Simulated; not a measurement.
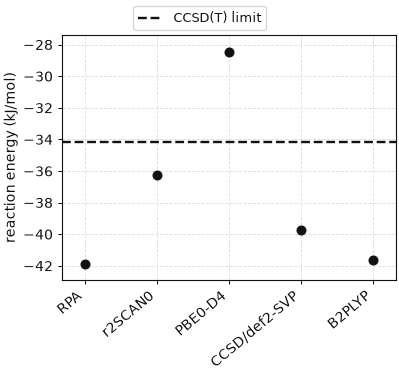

Electronic reaction energy of CH₆Cl₂Si₂ (Cl[SiH2]C[SiH2]Cl) + HF (F) → CH₆ClFSi₂ (F[SiH2]C[SiH2]Cl) + HCl (Cl) (SMILES in brackets) at several levels (functionals in def2-TZVPP unless a basis is named), isolated molecules at PBE0-D4 triple-zeta geometries, minima by their frequencies, no zero-point or thermal terms. The line is frozen-core CCSD(T) at the basis limit (MP2 extrapolated from triple and quadruple zeta, plus CCSD(T) less MP2 in a smaller set). RPA and B2PLYP hold a correlation term that converges slowly with the basis, so part of the distance to the limit is basis error. No dispersion term is added to r2SCAN0 and B2PLYP. The distance of CCSD/def2-SVP to the limit includes basis error.

What do zero-point energy and temperature add?

Zero-point change −3.9 kJ/mol; at 298.15 K and 1 bar the CCSD(T) limit plus thermal terms gives an enthalpy of reaction of −38.8 and a free energy of −41.0 kJ/mol (harmonic PBE0-D4 modes, ideal gas).

What range do the values span, the line included?

From −41.9 kJ/mol (RPA) to −28.5 kJ/mol (PBE0-D4).

Known limits of this run: one conformer of each flexible molecule.
